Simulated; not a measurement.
# Honeycomb GeSe monolayer in a perpendicular field

Wanted: the out-of-plane response of the honeycomb GeSe monolayer. A positive field points along +c.

Calculated with an electronic-structure code; plane-wave DFT, r2SCAN-D4, built-in PAW, in the first sound run; inputs show where later runs differ.

### 1. Starting point

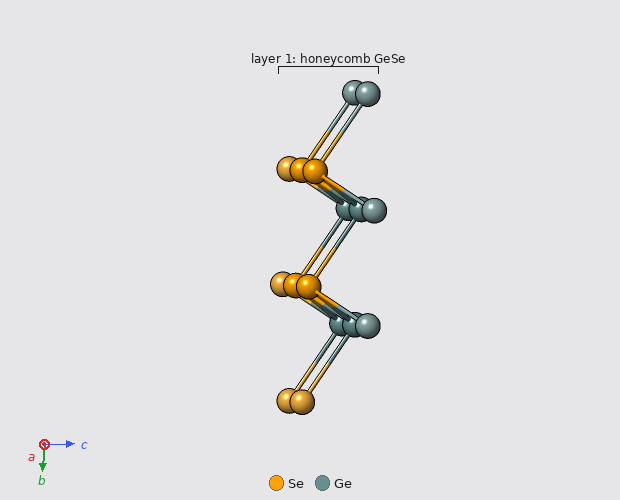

The starting structure, seen from the side, with the c axis across the page (selenium orange, germanium teal). 2×2×1 cells are drawn. Some periodic images of atoms are drawn too.

The cell holds 2 atoms: 1 Se and 1 Ge. Its edges and angles: a = 3.670 Å, b = 3.670 Å, c = 33.950 Å, α = 90.0°, β = 90.0°, γ = 120.0°. Vacuum lies along c.

As a file:

```cif
data_structure
_symmetry_space_group_name_H-M 'P 1'
_symmetry_Int_Tables_number 1
_cell_length_a 3.6700
_cell_length_b 3.6700
_cell_length_c 33.9500
_cell_angle_alpha 90.000
_cell_angle_beta 90.000
_cell_angle_gamma 120.000
_cell_volume 396.01
loop_
_atom_site_label
_atom_site_type_symbol
_atom_site_fract_x
_atom_site_fract_y
_atom_site_fract_z
_atom_site_occupancy
Se1 Se 0.66667 0.33333 0.47865 1
Ge2 Ge 0.33333 0.66667 0.52135 1
```

### 2. Relaxation

The starting cell is a guess, so the in-plane lattice and the atoms are relaxed first, with the slab cut off from its images along the normal.

File input.yaml:

```yaml
crystal:
  lattice:
    - [3.67, 0.0, 0.0]
    - [-1.835, 3.1783132319, 0.0]
    - [0.0, 0.0, 33.9500000013]
  atoms:
    - { symbol: Se, position: [0.6666666667, 0.3333333333, 0.4786450663] }
    - { symbol: Ge, position: [0.3333333333, 0.6666666667, 0.5213549337] }
  periodic: [true, true, false]
kpoints:
  mp_grid: { grid: [12, 12, 1] }
hamiltonian:
  xc: r2scan
  dispersion: d4
scf:
  occupations: { method: fermi_dirac, width: 0.05 }
  convergence: { dr2_threshold: 1.0e-09 }
relax:
  f_tol: 0.004
  max_steps: 90
  cell: {}
output:
  write_potential: true
  write_density: true
  volumetric_format: npy
```

Launch:

```
$ dft run input.yaml --threads 4 --pin off --max-ram 6144MiB --backend cpu --events-out ev --progress --plain --runs-dir out
```

Numbers of over 12 decimals in the logs are rounded to 6 here.

What it wrote:

```text
Warning: relax.cell: scf.convergence.dr2_threshold = 1e-9 eV is looser than the 1.52552392257e-10 eV advised for a relaxation that steers and ends on the stress (1e-10 eV for each atom of the cell: 2, times the square of relax.cell.stress_2d_tol = 0.05 N/m over 11.4 Å (the atoms' height at the walk's start and 5 Å past either face), 4.367e-2 GPa, over a crystal's default 0.05). What an SCF threshold leaves in a stress goes as its square root, and in the free energy as the threshold itself, and one threshold admits the most on a small cell: [figures from the program's tests cut] Set scf.convergence.dr2_threshold to 1.52552392257e-10 eV or tighter. [rest of the remark cut]
Engine: dft, aarch64-unknown-linux-gnu
Pseudopotentials: kind: paw
Pseudopotential: Se, paw, valence charge 16, recommended cutoff 500 eV (meta_gga), Se.paw
Pseudopotential: Ge, paw, valence charge 14, recommended cutoff 500 eV (meta_gga), Ge.paw
Functional definition: r2SCAN
  parameter k0 = 0.174
  parameter k1 = 0.065
  parameter a1 = 4.9479
  exchange = r2scan_x(k0 = k0, k1 = k1, a1 = a1)
  correlation = r2scan_c
Crystal: 2 atoms, lattice volume = 396.007 Å³
Basis set: ecut = 500 eV, 10131 PW (Γ), exchange–correlation on 108×108×1000 points (64 copies of the dense FFT grid, shifted against one another)
Bands: 19, of which v1, the nominal top of the filled ones, is band 15 counted from 1 (14 counted from 0)
Symmetry: 6 space group operations
Space group: P3m1 (ITA 156), of the structure as read, at distance tolerance 7.3e-5 Å
k-points: 19 of 144 (time reversal used)
Non-local potential: Se, projectors of the file, l = 0: 2, l = 1: 2, l = 2: 3, l = 3: 1
Non-local potential: Ge, projectors of the file, l = 0: 2, l = 1: 2, l = 2: 3, l = 3: 1
PAW form: soft (Blöchl's): semilocal exchange-correlation on the pseudo side does not see the compensation charge
PAW frozen core: Se, regenerated for the run's functional (the file was generated under x = pbe(κ = 0.804, μ = 0.219515), c = pbe(β = 0.066725))
PAW frozen core: Ge, regenerated for the run's functional (the file was generated under x = pbe(κ = 0.804, μ = 0.219515), c = pbe(β = 0.066725))
PAW one-centre angular grid: Se, 590 points (default); XC on 160 Gauss nodes
PAW one-centre angular grid: Ge, 590 points (default); XC on 160 Gauss nodes
Initial density: superposition of atomic densities (neutral atoms: chi_scale 0, normalization atom), corrected by the library's trained network
Initial wavefunctions: pseudopotential atomic-orbital guess
Functional: x = r2scan, c = r2scan; τ floored in thin density (d = 2e-4 eV/Å³)
SCF iter   1: F=—  HF=-9781.429668 eV  |F-HF|=—  |Δ(HF+E_count)|=         —  Δρ=1.81e-3  dr2=1.31e-2  dr2_τ=3.48e-3  ethr=1.77e-3  ⟨swp⟩=9.8  Hψ=2361  notcnv=0
preconditioner: auto → Resta (q_TF=auto, 1.775 Å⁻¹)  ε∞=1.3  [insulator: Δε(μ)=2.642 eV  Ē_g=10.004 eV  σ=0.050 eV  W_gap=1.00  n_scr=18 (ndim 8)  ℏωp=5.9 eV  f_vac=0.832  D(μ)=0.00/eV (n_scr^D=0)  ε∞_Penn≈1.3  vacuum switching on, ρ_ref=7.3e-3 e/Å³]
SCF iter   2: F=—  HF=-9781.432944 eV  |F-HF|=—  |Δ(HF+E_count)|=   3.28e-3  Δρ=6.84e-4  dr2=3.92e-3  dr2_τ=3.55e-5  ethr=4.37e-5  ⟨swp⟩=4.3  Hψ=1056  notcnv=0
SCF iter   3: F=—  HF=-9781.434592 eV  |F-HF|=—  |Δ(HF+E_count)|=   1.65e-3  Δρ=5.16e-4  dr2=7.34e-3  dr2_τ=6.16e-5  ethr=1.31e-5  ⟨swp⟩=4.1  Hψ=748  notcnv=0
SCF iter   4: F=—  HF=-9781.433877 eV  |F-HF|=—  |Δ(HF+E_count)|=   7.15e-4  Δρ=2.57e-4  dr2=5.78e-4  dr2_τ=5.14e-6  ethr=1.31e-5  ⟨swp⟩=2.5  Hψ=489  notcnv=0
SCF iter   5: F=—  HF=-9781.434189 eV  |F-HF|=—  |Δ(HF+E_count)|=   3.12e-4  Δρ=7.36e-5  dr2=2.52e-5  dr2_τ=3.07e-7  ethr=1.93e-6  ⟨swp⟩=2.4  Hψ=510  notcnv=0
SCF iter   6: F=—  HF=-9781.434254 eV  |F-HF|=—  |Δ(HF+E_count)|=   6.48e-5  Δρ=1.39e-5  dr2=8.11e-7  dr2_τ=1.55e-8  ethr=8.38e-8  ⟨swp⟩=3.1  Hψ=594  notcnv=0
SCF iter   7: F=—  HF=-9781.434248 eV  |F-HF|=—  |Δ(HF+E_count)|=   5.45e-6  Δρ=3.21e-6  dr2=4.08e-8  dr2_τ=1.18e-9  ethr=2.70e-9  ⟨swp⟩=3.0  Hψ=628  notcnv=0
SCF iter   8: F=—  HF=-9781.434249 eV  |F-HF|=—  |Δ(HF+E_count)|=   4.21e-7  Δρ=5.35e-7  dr2=1.61e-9  dr2_τ=4.75e-11  ethr=1.36e-10  ⟨swp⟩=3.1  Hψ=643  notcnv=0
SCF iter   9: F=-9781.434249 eV  HF=-9781.434249 eV  |F-HF|=2.33e-10  |Δ(HF+E_count)|=   5.10e-9  Δρ=1.13e-7  dr2=5.38e-11  dr2_τ=1.20e-12  ethr=3.33e-12  ⟨swp⟩=10.1  Hψ=2150  notcnv=0
SCF 1 converged in 9 iterations: F = -9781.434249 eV  dr2 = 5.38e-11
  greatest PAW one-centre occupation: 1.000 electrons in one spin orbital (limit 2), on the Se atom at site 0 (counted from 0), in its partial waves of l = 2
relax step   1: F+E_penalty+E_count = -9781.43424872 eV  Δ(F+E_penalty+E_count) = +0.000e0 eV  max|allowed force component| = 3.778e-1 eV/Å  Δτ_max = 0.0000 Å  P = -0.914 N/m  Ω = 396.007 Å³  fix = [c, alpha, beta]  reactions: c -0.000 N/m  (9 SCF iters, accepted)
Crystal: 2 atoms, lattice volume = 393.014 Å³
Basis set: ecut = 500 eV, 10059 PW (Γ), exchange–correlation on 108×108×1000 points (64 copies of the dense FFT grid, shifted against one another)
Initial density: handed on by an earlier stage of this run
Initial wavefunctions: those handed on with the density
iter 1 solved again at ethr=9.11e-5 eV; its pass at ethr=3.10e-3 eV (dr2=2.73e-2 eV) is discarded
SCF iter   1: F=—  HF=-9781.429910 eV  |F-HF|=—  |Δ(HF+E_count)|=         —  Δρ=1.15e-3  dr2=2.72e-2  dr2_τ=7.05e-3  ethr=9.11e-5  ⟨swp⟩=1.9  Hψ=1947  notcnv=0
preconditioner: auto → Resta (q_TF=auto, 1.777 Å⁻¹)  ε∞=1.3  [insulator: Δε(μ)=2.528 eV  Ē_g=10.230 eV  σ=0.050 eV  W_gap=1.00  n_scr=18 (ndim 8)  ℏωp=5.9 eV  f_vac=0.835  D(μ)=0.00/eV (n_scr^D=0)  ε∞_Penn≈1.3  vacuum switching on, ρ_ref=7.6e-3 e/Å³]
SCF iter   2: F=—  HF=-9781.446252 eV  |F-HF|=—  |Δ(HF+E_count)|=   1.63e-2  Δρ=1.51e-3  dr2=6.29e-2  dr2_τ=4.75e-4  ethr=9.07e-5  ⟨swp⟩=5.2  Hψ=1019  notcnv=0  recentre
SCF iter   3: F=—  HF=-9781.437681 eV  |F-HF|=—  |Δ(HF+E_count)|=   8.57e-3  Δρ=5.80e-4  dr2=1.94e-3  dr2_τ=8.16e-6  ethr=9.07e-5  ⟨swp⟩=4.6  Hψ=917  notcnv=0
SCF iter   4: F=—  HF=-9781.437603 eV  |F-HF|=—  |Δ(HF+E_count)|=   7.82e-5  Δρ=1.39e-4  dr2=1.18e-4  dr2_τ=3.77e-6  ethr=6.47e-6  ⟨swp⟩=3.1  Hψ=589  notcnv=0
SCF iter   5: F=—  HF=-9781.437610 eV  |F-HF|=—  |Δ(HF+E_count)|=   7.09e-6  Δρ=4.43e-5  dr2=4.75e-6  dr2_τ=1.46e-7  ethr=3.93e-7  ⟨swp⟩=2.7  Hψ=576  notcnv=0
SCF iter   6: F=—  HF=-9781.437615 eV  |F-HF|=—  |Δ(HF+E_count)|=   4.78e-6  Δρ=9.80e-6  dr2=2.96e-7  dr2_τ=1.23e-8  ethr=1.58e-8  ⟨swp⟩=2.9  Hψ=685  notcnv=0
SCF iter   7: F=—  HF=-9781.437606 eV  |F-HF|=—  |Δ(HF+E_count)|=   9.37e-6  Δρ=2.70e-6  dr2=2.49e-8  dr2_τ=3.33e-10  ethr=9.87e-10  ⟨swp⟩=2.7  Hψ=570  notcnv=0
[...]
preconditioner: auto → Resta (q_TF=auto, 1.779 Å⁻¹)  ε∞=1.3  [insulator: Δε(μ)=2.601 eV  Ē_g=10.253 eV  σ=0.050 eV  W_gap=1.00  n_scr=18 (ndim 8)  ℏωp=5.9 eV  f_vac=0.834  D(μ)=0.00/eV (n_scr^D=0)  ε∞_Penn≈1.3  vacuum switching on, ρ_ref=7.6e-3 e/Å³]
SCF iter   2: F=—  HF=-9781.447588 eV  |F-HF|=—  |Δ(HF+E_count)|=   1.85e-3  Δρ=6.63e-4  dr2=1.07e-2  dr2_τ=8.61e-5  ethr=1.67e-5  ⟨swp⟩=3.6  Hψ=681  notcnv=0
SCF iter   3: F=—  HF=-9781.446228 eV  |F-HF|=—  |Δ(HF+E_count)|=   1.36e-3  Δρ=2.89e-4  dr2=2.94e-4  dr2_τ=3.55e-6  ethr=1.67e-5  ⟨swp⟩=2.9  Hψ=503  notcnv=0
SCF iter   4: F=—  HF=-9781.446264 eV  |F-HF|=—  |Δ(HF+E_count)|=   3.64e-5  Δρ=8.39e-5  dr2=1.81e-5  dr2_τ=2.70e-7  ethr=9.80e-7  ⟨swp⟩=2.7  Hψ=588  notcnv=0
SCF iter   5: F=—  HF=-9781.446274 eV  |F-HF|=—  |Δ(HF+E_count)|=   9.95e-6  Δρ=1.81e-5  dr2=7.81e-7  dr2_τ=2.58e-8  ethr=6.05e-8  ⟨swp⟩=2.6  Hψ=609  notcnv=0
SCF iter   6: F=—  HF=-9781.446266 eV  |F-HF|=—  |Δ(HF+E_count)|=   7.95e-6  Δρ=3.51e-6  dr2=5.54e-8  dr2_τ=8.54e-10  ethr=2.60e-9  ⟨swp⟩=3.1  Hψ=619  notcnv=0
SCF iter   7: F=—  HF=-9781.446266 eV  |F-HF|=—  |Δ(HF+E_count)|=   5.47e-8  Δρ=7.77e-7  dr2=1.36e-9  dr2_τ=3.50e-11  ethr=1.85e-10  ⟨swp⟩=2.6  Hψ=606  notcnv=0
SCF iter   8: F=-9781.446266 eV  HF=-9781.446266 eV  |F-HF|=3.51e-10  |Δ(HF+E_count)|=   1.46e-9  Δρ=2.60e-7  dr2=2.29e-10  dr2_τ=4.47e-12  ethr=3.33e-12  ⟨swp⟩=10.8  Hψ=2273  notcnv=0
SCF 3 converged in 8 iterations: F = -9781.446266 eV  dr2 = 2.29e-10
relax step   3: F+E_penalty+E_count = -9781.44626610 eV  Δ(F+E_penalty+E_count) = -8.660e-3 eV  max|allowed force component| = 1.394e-2 eV/Å  Δτ_max = 0.0187 Å  P = -0.298 N/m  Ω = 390.259 Å³  energy of the carried Pulay correction = +1.125e-4 eV  fix = [c, alpha, beta]  reactions: c -0.000 N/m  (8 SCF iters, accepted)
[...]
relax step   4: F+E_penalty+E_count = -9781.44752926 eV  Δ(F+E_penalty+E_count) = -1.263e-3 eV  max|allowed force component| = 2.213e-2 eV/Å  Δτ_max = 0.0038 Å  P = -0.136 N/m  Ω = 387.185 Å³  energy of the carried Pulay correction = +1.734e-4 eV  fix = [c, alpha, beta]  reactions: c -0.000 N/m  (7 SCF iters, accepted)
[...]
relax step   5: F+E_penalty+E_count = -9781.44779275 eV  Δ(F+E_penalty+E_count) = -2.635e-4 eV  max|allowed force component| = 5.632e-3 eV/Å  Δτ_max = 0.0006 Å  P = -0.004 N/m  Ω = 385.321 Å³  energy of the carried Pulay correction = +2.105e-4 eV  fix = [c, alpha, beta]  reactions: c -0.000 N/m  (7 SCF iters, accepted)
[...]
relax step   6: F+E_penalty+E_count = -9781.44779398 eV  Δ(F+E_penalty+E_count) = -1.229e-6 eV  max|allowed force component| = 2.257e-3 eV/Å  Δτ_max = 0.0004 Å  P = +0.002 N/m  Ω = 385.319 Å³  energy of the carried Pulay correction = +2.106e-4 eV  fix = [c, alpha, beta]  reactions: c +0.000 N/m  (5 SCF iters, accepted)
Initial wavefunctions: pseudopotential atomic-orbital guess (no wavefunctions were taken with the density)
iter 1 solved again at ethr=3.28e-7 eV; its pass at ethr=3.10e-3 eV (dr2=9.85e-5 eV) is discarded
SCF iter   1: F=—  HF=-9781.447605 eV  |F-HF|=—  |Δ(HF+E_count)|=         —  Δρ=6.83e-6  dr2=3.39e-8  dr2_τ=1.30e-7  ethr=3.28e-7  ⟨swp⟩=5.1  Hψ=3603  notcnv=0
eigensolver tolerance schedule: the retry pair's looser diagonalisation over-reported the residual by 2903.58 of it (diagonalisation noise at 0.44 of the residual, at the tolerance the schedule requests for it); recorded, not acted on — ethr = c·dr2/N_el stays at c = 1.0e-1
SCF iter   2: F=—  HF=-9781.447597 eV  |F-HF|=—  |Δ(HF+E_count)|=   8.07e-6  Δρ=4.02e-6  dr2=2.08e-8  dr2_τ=2.92e-9  ethr=1.13e-10  ⟨swp⟩=4.1  Hψ=903  notcnv=0
SCF iter   3: F=—  HF=-9781.447597 eV  |F-HF|=—  |Δ(HF+E_count)|=   4.70e-8  Δρ=1.62e-6  dr2=6.29e-8  dr2_τ=5.85e-10  ethr=6.93e-11  ⟨swp⟩=3.3  Hψ=695  notcnv=0
SCF iter   4: F=—  HF=-9781.447597 eV  |F-HF|=—  |Δ(HF+E_count)|=   5.32e-9  Δρ=9.53e-7  dr2=1.31e-8  dr2_τ=1.82e-10  ethr=6.93e-11  ⟨swp⟩=2.0  Hψ=439  notcnv=0
SCF iter   5: F=-9781.447597 eV  HF=-9781.447597 eV  |F-HF|=3.89e-10  |Δ(HF+E_count)|=  6.82e-10  Δρ=3.36e-7  dr2=6.13e-10  dr2_τ=1.40e-11  ethr=3.33e-12  ⟨swp⟩=13.8  Hψ=2949  notcnv=0
SCF 7 converged in 5 iterations: F = -9781.447597 eV  dr2 = 6.13e-10
relax step   7: F+E_penalty+E_count = -9781.44759678 eV  Δ(F+E_penalty+E_count) = +1.972e-4 eV  max|allowed force component| = 2.231e-3 eV/Å  Δτ_max = 0.0000 Å  P = +0.000 N/m  Ω = 385.319 Å³  fix = [c, alpha, beta]  reactions: c +0.000 N/m  stress off target by 2.76e-4 N/m on what of the cell is left free  SCF on the basis re-selected at this cell (its energy is not comparable with the rows above)  (5 SCF iters)
basis re-selected at this cell: Δ(F+E_penalty+E_count) = +1.972e-4 eV, ΔP = -0.001 N/m vs the last step (what re-selecting the basis moved, of the pressure what is left beyond the Pulay correction that the steps carried, after the strain that the cell walked since its last selection, with what the two solves' SCF thresholds leave and, on support functions, any second-order correction that the steps lacked; it is no m [...]
WARN: The output density's exchange-correlation potential varies sharply where the density is thin. Do not read a vacuum level from v_tot or v_xc, or from such a field of the output density. On a cell that repeats whose density bears no net charge and no dipole along the vacuum's axis use v_es (v_loc + v_h of the components); under efield.dipole_correction with no amplitude use v_es + v_field, which holds any externa [...]
SCF converged after 5 iterations
Free energy (F): -9781.447597 eV
Harris-Foulkes:  -9781.447597 eV  (|F-HF|=3.89e-10)
Internal energy: -9781.447597 eV  (E = F + TS)
E sigma→0 (E₀):  -9781.447597 eV
Fermi energy:    -4.769723 eV
--- Per-component energies (eV) ---
  E_band       = -950.605631
  E_kinetic    = 227.446227
  E_local      = -58630.471530  (includes V_loc(G=0)·N_el)
  E_nonlocal   = -178.896849
  E_hartree    = 28952.797609
  E_xc         = -166.464275
  E_vxc        = -172.719899  (∫ρ·V_xc dr)
  E_paw        = -3954.949416  (= ΣΔE_a)
  E_vpaw       = -110.957193  (= ΣTr[D̂ρ^β])
  E_aug_tail   = -0.000199  (compensation charges beyond the density's cutoff)
  E_vtau       = 9.397751  (kinetic-family band-sum trace: ∫τ·v_τ [+ j·A + Jᵃ·Aᵃ] dr)
  E_ewald      = 23972.073299
  E_disp       = -0.131926  (pairwise vdW)
  E_core_change = -2.850536  (= ΣΔE_core)
  E_smearing   = -0.000000  (= −TS)
  E_closure    = 0.000000  (closes the sum)
  Σ components = -9781.447597   (vs F -9781.447597, Δ=0.00e0)
--- Forces (eV/Å), atoms counted from 1 ---
  atom   1  Se    -0.00000000     0.00000000    -0.00222818
  atom   2  Ge     0.00000000     0.00000000     0.00223358
  max |Σ_I F_I| component: 5.40e-6 eV/Å
--- 2D stress c σ (N/m, compression-positive) ---
        0.000276       0.000000      -0.000000
        0.000000       0.000276       0.000000
       -0.000000       0.000000       0.000000
  P = ½ c Tr σ = 0.0003 N/m
--- Band table (eV; the first three rows and the last of 19) ---
  k-point 0: bands = [... 11 lower, -12.6394, -6.3681, -6.2452, -6.2452, -2.9844, -1.1040, -1.1040, -0.1785]
  k-point 1: bands = [... 11 lower, -12.6108, -6.9396, -6.3903, -6.2589, -2.5745, -1.2925 (-1.2925°), -0.9659, -0.0579]
  k-point 2: bands = [... 11 lower, -12.5646, -8.0712, -6.7405, -6.1763, -2.6760, -1.0196 (-1.0196°), -0.6902, 0.2817]
  k-point 18: bands = [... 11 lower, -13.6232, -10.0574, -8.3263, -7.0272, -3.2754, -1.0081, -0.2835, 3.2277]
  ° read free of the cell's end (the report's vacuum.weakly_bound_levels)
--- Relaxed structure (6 steps of the walk, 6 accepted, 1 SCFs on fresh bases) ---
  F+E_penalty+E_count = -9781.44759678 eV   max|allowed force component| = 2.231e-3 eV/Å   (the final SCF, on the basis selected at the relaxed cell)
  cell:  # Å, volume = 385.3195 Å³
    - [3.620139, -3.690443903338642e-18, 0]
    - [-1.810070, 3.135132, 0]
    - [0, 0, 33.9500000013]
  atoms:
    - { symbol: Se, position: [0.666667, 0.333333, 0.478958] }
    - { symbol: Ge, position: [0.333333, 0.666667, 0.521042] }
```

Wall time 55 s (4 threads of Arm Neoverse V1, shared host); peak memory 1.3 GiB; 3.5 min of CPU time.

The steps of the relaxation:

| step | energy less that of the first step (eV) | largest force component (eV/Å) | volume (Å³) |
| --- | --- | --- | --- |
| 1 | 0.0000 | 0.3778 | 396.01 |
| 2 | -0.0034 | 0.3825 | 393.01 |
| 3 | -0.0120 | 0.0139 | 390.26 |
| 4 | -0.0133 | 0.0221 | 387.18 |
| 5 | -0.0135 | 0.0056 | 385.32 |
| 6 | -0.0135 | 0.0023 | 385.32 |
| 7* | -0.0133 | 0.0022 | 385.32 |

Relaxation steps marked * repeat the geometry before them on a plane-wave basis chosen anew for their cell, so energy and pressure can jump there.

The run keeps the 6 symmetry operations that it works with, so distortions that break them were not tested.

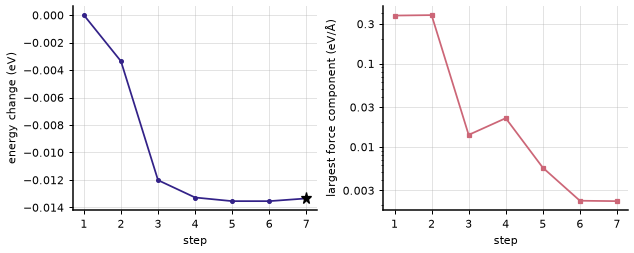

Energy and largest force along the relaxation. Stars mark steps on a basis chosen anew.

| cell as run | before | after | change |
| --- | --- | --- | --- |
| a (Å) | 3.670 | 3.620 | -1.4 % |
| b (Å) | 3.670 | 3.620 | -1.4 % |

The atoms that moved most (Å, along periodic axes as changes of fractional coordinates times the final cell, across vacuum about the mean position):

| atom | dx | dy | dz | length |
| --- | --- | --- | --- | --- |
| Se1 | 0.000 | 0.000 | 0.011 | 0.011 |
| Ge2 | 0.000 | 0.000 | -0.011 | 0.011 |

The relaxed structure:

```xyz
2
Lattice="3.6201 0.0000 0.0000 -1.8101 3.1351 0.0000 0.0000 0.0000 33.9500" Properties=species:S:1:pos:R:3
Se    1.8101    1.0450   16.2606
Ge    0.0000    2.0901   17.6894
```

Numbers from this step:

```
gap on the k-mesh : 2.649 eV
```

The lattice constant a goes from 3.670 to 3.620 Å.

[end of part 1 of 4]

[Logs are printed without paths, hosts, clocks, repeated set-up lines and the standing remarks that a program may print on its own settings, such as how far it seeks lower states.]

[Hosts, paths, dates, database ids (printed as entryN), source tags and the programs' standing remarks are cut or masked in the printed files.]

[Maps of the electrostatic potential energy from the program leave out the sawtooth potential of an applied field or a dipole correction, so their vacuum need not be flat; planar profiles and work functions include it.]
